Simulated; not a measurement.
## Electronic structure of C$_{3}$H$_{5}$F$_{3}$ (SMILES CC(F)C(F)F) in real space

```xyz
11

C    -0.1014    1.1657   -0.5320
C     0.1217   -0.3213   -0.5083
F     1.3964   -0.6192   -0.9578
C    -0.0108   -0.9366    0.8725
F    -1.3081   -0.8620    1.2638
F     0.7316   -0.2620    1.7791
H     0.6263    1.6707    0.1034
H    -0.0020    1.5363   -1.5526
H    -1.1053    1.3981   -0.1724
H    -0.5862   -0.8419   -1.1626
H     0.3033   -1.9849    0.8874
```

Geometry: PBE0-D4/def2-TZVP.

Method: RKS PBE0-D4/def2-TZVPP.

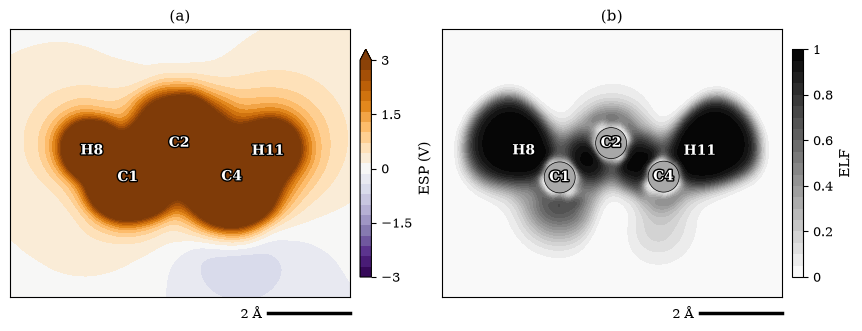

Figure 1. (a) electrostatic potential; (b) electron localisation function on the plane of atoms C2, C1 and H8. Grey discs cover the atomic cores in the ELF map.

### Interpret the plot.

Atoms in the plane: C and H. C–C (1.50 Å): the ELF peaks at about 0.95 between the atoms: localised, covalent bonding. C–H (1.09 Å): the ELF climbs to about 1 towards the hydrogen, as it does in any bond to H; an ordinary covalent bond to hydrogen. In this plane, outside the dense part of the molecule, the potential is most negative (−0.6 V) near F6, which lies off the plane.

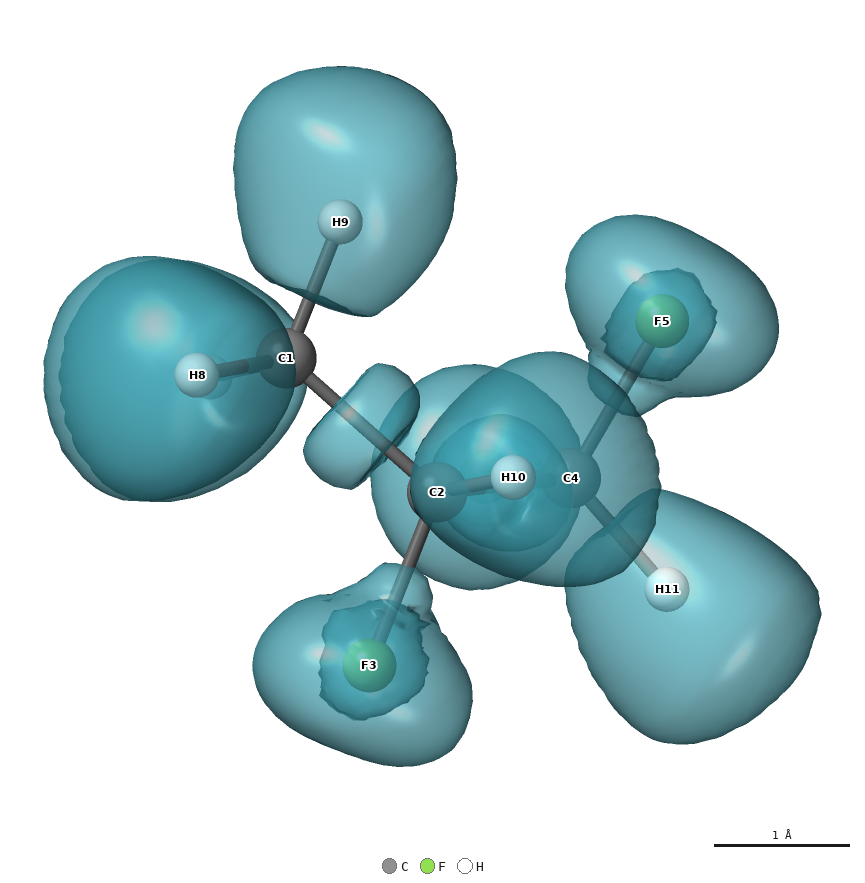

Figure 2. Isosurface of the ELF at 0.75 (cyan), seen at an oblique angle. Core shells and regions of very low density are left out.

### Where are the electrons localised?

The surface consists of two regions between bonded C–C atoms (shared pairs), five regions around hydrogen nuclei and three regions on F in which the atom's valence shell and bonds are merged.


C–F (1.35 Å): the ELF peaks at about 0.85 between the atoms: a shared but strongly polarised pair.

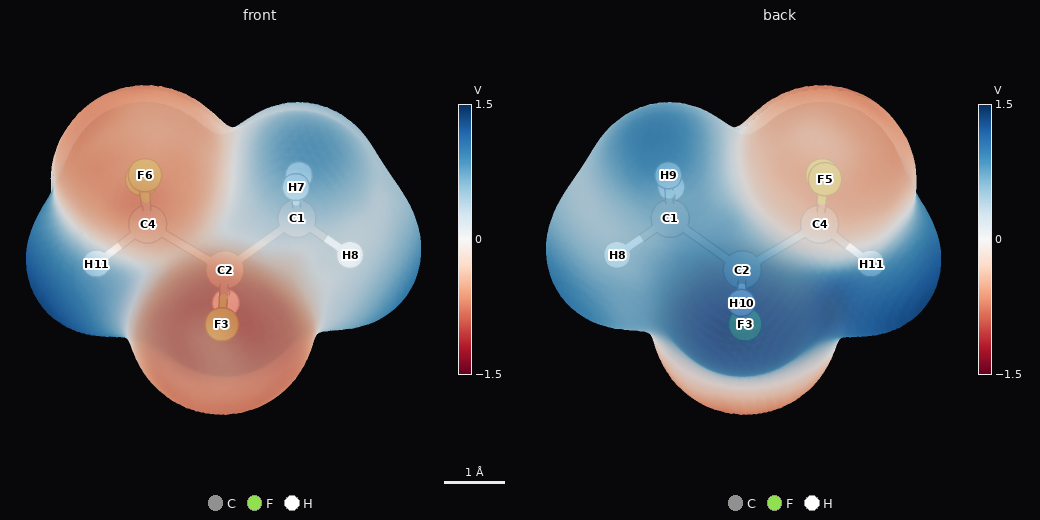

Figure 3. The molecular electrostatic potential painted on the density surface at 0.002 e/bohr³, seen from the front and from behind; the colour scale runs from red (negative) to blue (positive).

### Describe the electrostatic potential map.

The most negative region (about −0.8 V) lies over F3, the most positive (about +1.3 V) over C4, H10 and H11.

Timing: a run of the PBE0-D4/def2-TZVPP single point behind this (11 atoms in its input) took 3.3 s of wall time on 4 threads of Arm Neoverse V1. Command: `dft run in.yaml --threads 4 --pin off --events-out ev --progress --plain --max-ram 10444MiB`. The host was shared, and the program was a development build.
